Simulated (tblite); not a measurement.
Geometry relaxation of C4H12BNO2 (part 1 of 2)

- system: C4H12BNO2
- method: GFN2-xTB geometry optimisation, gas phase (tblite 0.8.0)

It belongs to a series of runs on one base structure; here: H on B replaced by NH2.

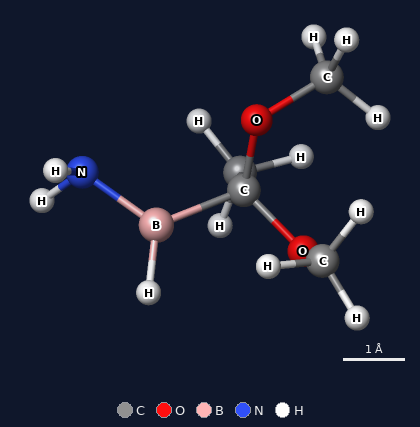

Figure 1. The structure as given in the input (ball-and-stick view, seen at a tilt).

## Input
```
{"job": {"kind": "relax", "xc": "GFN2-xTB", "basis": "xTB"}, "charge": 0, "multiplicity": 1}
C     -1.861300    -1.282200     0.222800
O     -0.859700    -0.988600    -0.733600
C      0.047500     0.028400    -0.287500
C      1.248100     0.066700    -1.260700
B     -0.671600     1.473500    -0.410300
N      0.059200     2.730900     0.023200
O      0.440300    -0.128100     1.066000
C      1.241400    -1.279400     1.279900
H     -2.357200    -0.368800     0.621300
H     -1.475000    -1.888100     1.066400
H     -2.657100    -1.885700    -0.277600
H      1.704000    -0.951300    -1.337300
H      2.018500     0.771800    -0.881100
H      0.940500     0.355400    -2.280500
H     -1.766000     1.573200    -0.860100
H     -0.538100     3.198500     0.755200
H      0.106300     3.371200    -0.798100
H      2.298500    -1.061300     1.057300
H      1.167700    -1.568000     2.350900
H      0.908600    -2.157600     0.680700
```

The first line tells a small driver script what to run in tblite; the rest is the geometry in Å.

Launched with:
```bash
OMP_NUM_THREADS=1 python <driver script> task.json out
```

## The program's output
```
step      E/eV     max force
  0    -732.78365    1.540
  1    -732.95473    0.745
  2    -733.00843    0.358
  3    -733.01653    0.233
  4    -733.03208    0.260
  5    -733.03861    0.244
  6    -733.04930    0.213
  7    -733.05434    0.230
  8    -733.06106    0.233
  9    -733.06920    0.264
 10    -733.08278    0.320
 11    -733.10466    0.570
 12    -733.13440    1.410
 13    -733.19570    1.148
 14    -733.33877    2.057
 15    -733.52762    1.923
 16    -733.66484    1.366
 17    -733.30867    6.810
 18    -733.81586    0.564
 19    -733.86069    0.969
 20    -733.92412    0.726
 21    -734.00474    0.477
 22    -734.03354    0.403
 23    -734.06825    0.571
 24    -734.08950    0.351
 25    -734.11317    0.537
 26    -734.13285    0.293
 27    -734.15347    0.239
 28    -734.16203    0.247
 29    -734.17611    0.265
 30    -734.18783    0.251
 31    -734.20190    0.334
 32    -734.21102    0.349
 33    -734.22047    0.450
 34    -734.22954    0.357
 35    -734.24017    0.252
 36    -734.24698    0.203
 37    -734.25342    0.182
 38    -734.25855    0.154
 39    -734.26288    0.147
 40    -734.26616    0.111
 41    -734.26876    0.121
 42    -734.27085    0.109
 43    -734.27258    0.097
 44    -734.27401    0.081
 45    -734.27535    0.116
 46    -734.27686    0.114
 47    -734.27869    0.150
 48    -734.28059    0.099
 49    -734.28219    0.092
 50    -734.28337    0.095
 51    -734.28450    0.119
 52    -734.28578    0.109
 53    -734.28721    0.107
 54    -734.28883    0.096
 55    -734.29092    0.099
 56    -734.29362    0.121
 57    -734.29651    0.127
 58    -734.29867    0.105
 59    -734.29981    0.067
 60    -734.30044    0.059
 61    -734.30107    0.059
 62    -734.30175    0.065
 63    -734.30236    0.067
 64    -734.30313    0.068
 65    -734.30425    0.075
 66    -734.30564    0.091
 67    -734.30694    0.086
 68    -734.30808    0.095
 69    -734.30931    0.105
 70    -734.31093    0.112
 71    -734.31301    0.125
 72    -734.31480    0.116
 73    -734.31621    0.129
 74    -734.31743    0.119
 75    -734.31978    0.106
 76    -734.32130    0.081
 77    -734.32232    0.058
 78    -734.32289    0.053
 79    -734.32362    0.069
 80    -734.32462    0.085
 81    -734.32585    0.074
 82    -734.32683    0.122
 83    -734.32766    0.088
 84    -734.32881    0.065
 85    -734.32995    0.047
 86    -734.33038    0.060
 87    -734.33085    0.048
 88    -734.33132    0.047
 89    -734.33185    0.055
 90    -734.33231    0.039
 91    -734.33264    0.036
 92    -734.33298    0.044
 93    -734.33346    0.053
 94    -734.33402    0.050
 95    -734.33456    0.055
 96    -734.33509    0.058
 97    -734.33580    0.057
 98    -734.33687    0.075
 99    -734.33815    0.080
100    -734.33900    0.056
101    -734.33934    0.043
102    -734.33961    0.040
103    -734.33985    0.040
104    -734.34024    0.030
105    -734.34040    0.024
106    -734.34057    0.022
107    -734.34067    0.021
108    -734.34078    0.020
109    -734.34086    0.017
110    -734.34091    0.015
111    -734.34095    0.012
112    -734.34098    0.012
113    -734.34102    0.012
114    -734.34106    0.013
115    -734.34109    0.015
116    -734.34112    0.019
117    -734.34115    0.015
118    -734.34119    0.021
119    -734.34125    0.022
120    -734.34132    0.019
121    -734.34140    0.024
122    -734.34151    0.028
123    -734.34166    0.029
124    -734.34180    0.022
125    -734.34189    0.017
126    -734.34193    0.015
127    -734.34197    0.016
128    -734.34200    0.012
129    -734.34202    0.011
130    -734.34204    0.009
```

## Trajectory as extended XYZ (Å, eV, eV/Å), 11 of the 131 frames kept, from step=0 to step=130
```
20
Properties=species:S:1:pos:R:3:forces:R:3 step=0 energy=-732.78365
C    -1.8613   -1.2822    0.2228   -0.7400  -0.3350  -0.1320
O    -0.8597   -0.9886   -0.7336    0.0720  -0.4030   0.6720
C     0.0475    0.0284   -0.2875   -0.3160   1.2170  -0.1050
C     1.2481    0.0667   -1.2607    0.6640  -0.6320  -0.2070
B    -0.6716    1.4735   -0.4103    0.4720   1.3990   0.4360
N     0.0592    2.7309    0.0232   -1.3100  -0.3550  -0.3250
O     0.4403   -0.1281    1.0660    0.1040  -0.8800  -0.4470
C     1.2414   -1.2794    1.2799    0.1830  -0.5170   0.4600
H    -2.3572   -0.3688    0.6213    0.4660  -0.3320  -0.1700
H    -1.4750   -1.8881    1.0664   -0.0820   0.3720  -0.2840
H    -2.6571   -1.8857   -0.2776    0.6890   0.3850   0.1040
H     1.7040   -0.9513   -1.3373   -0.3490   0.7450   0.0480
H     2.0185    0.7718   -0.8811   -0.6790  -0.4230  -0.2450
H     0.9405    0.3554   -2.2805    0.0200  -0.0480   0.6300
H    -1.7660    1.5732   -0.8601    0.2310  -0.1400  -0.0070
H    -0.5381    3.1985    0.7552    0.8640  -0.4350  -1.0730
H     0.1063    3.3712   -0.7981   -0.1470  -0.4270   0.9560
H     2.2985   -1.0613    1.0573   -0.2280  -0.1120   0.0180
H     1.1677   -1.5680    2.3509   -0.0560   0.3370  -0.5390
H     0.9086   -2.1576    0.6807    0.1420   0.5830   0.2100
20
Properties=species:S:1:pos:R:3:forces:R:3 step=13 energy=-733.19570
C    -1.8464   -1.3050    0.1993   -0.0440   0.0630  -0.2220
O    -0.7126   -1.0692   -0.5934   -0.2220   0.0230  -0.2010
C     0.0219    0.0852   -0.2098   -0.1770  -0.2110   0.4710
C     1.1528    0.1146   -1.2339   -0.0180  -0.1950  -0.0050
B    -0.7225    1.5134   -0.4363    0.3090  -0.2510   0.2270
N    -0.0446    2.7124   -0.0544   -0.4700  -0.0490   0.1850
O     0.5303   -0.1209    1.0891   -0.1090   0.2880   0.6810
C     1.2939   -1.2911    1.3128   -0.0400   0.0760  -0.0070
H    -2.2710   -0.3332    0.4584   -0.2810  -0.0920   0.2460
H    -1.5916   -1.8704    1.1051   -0.1320   0.0960  -0.0670
H    -2.5351   -1.8665   -0.4342   -0.0650  -0.0680   0.1970
H     1.4746   -0.9240   -1.2875    0.4480   0.1690  -0.1830
H     1.9250    0.7948   -0.8716   -0.1060  -0.1670  -0.4460
H     0.7103    0.3693   -2.1901    0.3570   0.2910  -0.1080
H    -1.6914    1.4951   -1.1069    0.2350   0.0970  -0.3820
H    -0.1677    3.0852    0.8928    0.6670  -0.3280  -0.8750
H    -0.0011    3.4123   -0.7901   -0.4680   0.2270   0.6070
H     2.3424   -1.1190    1.0724    0.2290   0.0550   0.1080
H     1.1801   -1.5489    2.3703    0.0700   0.1120  -0.1450
H     0.9473   -2.1235    0.7050   -0.1810  -0.1360  -0.0820
20
Properties=species:S:1:pos:R:3:forces:R:3 step=26 energy=-734.13285
C    -1.9266   -1.2907    0.2070   -0.0400   0.0330  -0.0410
O    -0.7442   -1.0717   -0.5266   -0.0900  -0.0480  -0.0880
C     0.0362    0.0700   -0.1824   -0.0400  -0.1060   0.1770
C     1.1622    0.1022   -1.2332    0.0150  -0.0360  -0.0850
B    -0.6760    1.4801   -0.5128   -0.0450  -0.2070   0.0100
N    -0.2212    2.6821   -0.0271   -0.1010  -0.1110  -0.2470
O     0.5284   -0.0827    1.1362    0.1410   0.0480   0.2130
C     1.3069   -1.2505    1.3549    0.0040   0.0550  -0.0340
H    -2.4570   -0.3622    0.4441    0.1180   0.0810  -0.1110
H    -1.7496   -1.8240    1.1524    0.1170   0.0480  -0.1300
H    -2.5472   -1.9029   -0.4487   -0.0730  -0.0510   0.1200
H     1.5906   -0.8809   -1.3973    0.0250  -0.0670   0.0850
H     1.9291    0.8098   -0.9305    0.0040  -0.0560  -0.0050
H     0.7012    0.4320   -2.1552    0.1650   0.0240  -0.2410
H    -1.4433    1.4339   -1.3959   -0.1380   0.1650   0.0720
H     0.4611    2.7716    0.7008    0.1190  -0.0200   0.1510
H    -0.4827    3.5565   -0.4506   -0.0590   0.0800   0.1830
H     2.3624   -1.0791    1.1036   -0.0720   0.0540   0.0420
H     1.2288   -1.5049    2.4180   -0.0400   0.0830  -0.2140
H     0.9359   -2.0779    0.7403   -0.0100   0.0300   0.1430
20
Properties=species:S:1:pos:R:3:forces:R:3 step=39 energy=-734.26288
C    -1.8997   -1.2549    0.1827   -0.0220   0.0550   0.0090
O    -0.7669   -1.0865   -0.6377    0.0160  -0.0290   0.0710
C     0.0313    0.0506   -0.3023   -0.0700   0.0250  -0.0280
C     1.2249    0.0333   -1.2751   -0.0240  -0.0120   0.0160
B    -0.7305    1.4602   -0.5421   -0.0730   0.0700  -0.0080
N    -0.2372    2.6166    0.0100    0.0110  -0.0130   0.0200
O     0.4778   -0.0565    1.0460    0.0480   0.0820   0.0330
C     1.2746   -1.1871    1.3361    0.0200  -0.0030   0.0110
H    -2.3801   -0.2927    0.3817   -0.0380   0.0430  -0.0290
H    -1.6459   -1.7108    1.1490    0.0470   0.0070  -0.0820
H    -2.5927   -1.9043   -0.3528    0.0780  -0.0130  -0.0130
H     1.6388   -0.9693   -1.3314    0.0410  -0.0010  -0.0620
H     1.9732    0.7295   -0.9051    0.0430  -0.0340  -0.0520
H     0.9067    0.3439   -2.2655   -0.0340  -0.0450   0.0160
H    -1.6402    1.5280   -1.2778    0.0200  -0.0830   0.0220
H     0.5419    2.6339    0.6468   -0.0070  -0.0390   0.0460
H    -0.6332    3.5280   -0.1572    0.0430  -0.0400   0.0330
H     2.3307   -1.0196    1.1048    0.0540   0.1080  -0.0830
H     1.1907   -1.3702    2.4057   -0.1010  -0.0100   0.0550
H     0.9306   -2.0614    0.7812   -0.0530  -0.0670   0.0230
20
Properties=species:S:1:pos:R:3:forces:R:3 step=52 energy=-734.28578
C    -1.8889   -1.2359    0.1626   -0.0040  -0.0030   0.0010
O    -0.7413   -1.0895   -0.6360    0.0170   0.0040  -0.0060
C     0.0418    0.0594   -0.3244    0.0720  -0.0120   0.0060
C     1.2286    0.0098   -1.3072   -0.0030  -0.0110  -0.0120
B    -0.7409    1.4564   -0.5484    0.0080  -0.0110   0.0480
N    -0.2376    2.5808    0.0540    0.0500   0.0010   0.0970
O     0.4861   -0.0067    1.0313    0.0310  -0.0340  -0.0470
C     1.2642   -1.1427    1.3517    0.0150   0.0160   0.0000
H    -2.3910   -0.2759    0.3096   -0.0380   0.0200  -0.0230
H    -1.6379   -1.6468    1.1462   -0.0210  -0.0180   0.0340
H    -2.5482   -1.9229   -0.3646   -0.0160  -0.0420   0.0050
H     1.6294   -0.9998   -1.3590   -0.0030   0.0130   0.0000
H     2.0060    0.6980   -0.9822   -0.0540  -0.0120  -0.0090
H     0.8848    0.2956   -2.2964   -0.0010  -0.0010  -0.0020
H    -1.6716    1.4988   -1.2520   -0.0030   0.0800  -0.0720
H     0.5365    2.5286    0.6986   -0.0450  -0.0020  -0.0380
H    -0.6155    3.5090   -0.0367   -0.0150  -0.0050  -0.0120
H     2.3205   -0.9787    1.1073   -0.0150  -0.0220   0.0050
H     1.1675   -1.3012    2.4267   -0.0130   0.0160  -0.0320
H     0.9023   -2.0258    0.8159    0.0360   0.0220   0.0570
20
Properties=species:S:1:pos:R:3:forces:R:3 step=65 energy=-734.30425
C    -1.9053   -1.2383    0.1418   -0.0170   0.0210   0.0020
O    -0.7246   -1.1146   -0.6136   -0.0440   0.0480   0.0080
C     0.0524    0.0491   -0.3506   -0.0640   0.0340   0.0000
C     1.2041   -0.0159   -1.3703    0.0270  -0.0020  -0.0060
B    -0.7184    1.4638   -0.5549   -0.0140  -0.0030  -0.0030
N    -0.2428    2.5405    0.1505    0.0040  -0.0590  -0.0320
O     0.5363    0.0317    0.9927   -0.0420   0.0150   0.0430
C     1.2868   -1.0981    1.3797    0.0150  -0.0190  -0.0200
H    -2.4647   -0.2976    0.1734    0.0420   0.0180  -0.0270
H    -1.6946   -1.5501    1.1726   -0.0050   0.0130  -0.0390
H    -2.5066   -1.9987   -0.3572    0.0330  -0.0230   0.0510
H     1.6208   -1.0176   -1.4113    0.0000  -0.0640   0.0360
H     1.9784    0.6895   -1.0886    0.0430   0.0580   0.0220
H     0.8299    0.2402   -2.3557   -0.0390   0.0020  -0.0190
H    -1.5989    1.5836   -1.3174    0.0490  -0.0200  -0.0050
H     0.4976    2.4319    0.8243   -0.0020  -0.0090   0.0320
H    -0.5911    3.4817    0.0847   -0.0270   0.0160  -0.0010
H     2.3467   -0.9753    1.1356    0.0480   0.0080  -0.0240
H     1.1766   -1.1909    2.4604    0.0140   0.0090   0.0110
H     0.9121   -2.0042    0.9009   -0.0180  -0.0430  -0.0300
```

Time and hardware: the GFN2-xTB geometry optimisation behind this (20 atoms in its input) took 1.4 s on one thread of Arm Neoverse N1, with a peak memory of 0.18 GiB. The host was shared, so the time is rough.
